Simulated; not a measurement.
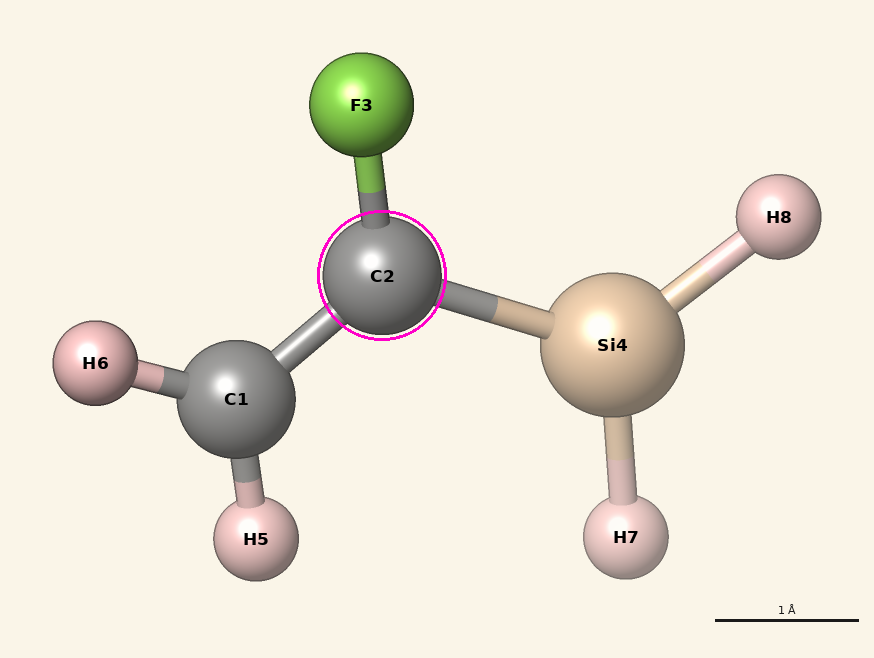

Orthographic view. Depth is shown by fading: the farther an atom, the more it takes the colour of the background. The species has charge +1 and is a spin singlet. The geometry was computed by an optimisation with PBE0-D4/def2-TZVP. No frequency run is at hand to confirm it as a minimum.

Which atoms are bonded to the circled atom?

Answer. The circled atom is C2; it is bonded to C1, F3, Si4.

Which two atoms are farthest apart in space?

Answer. H6 and H8, 4.97 Å.

Which atom is farthest from the viewer?

Answer. H7, 1.0 Å behind the mean position.

Cost: the PBE0-D4/def2-TZVP run behind this (8 atoms in its input) needed 19 s of wall time on 2 threads of Intel Xeon Platinum 8488C. The host was shared, so the time is rough. The program was a development build.
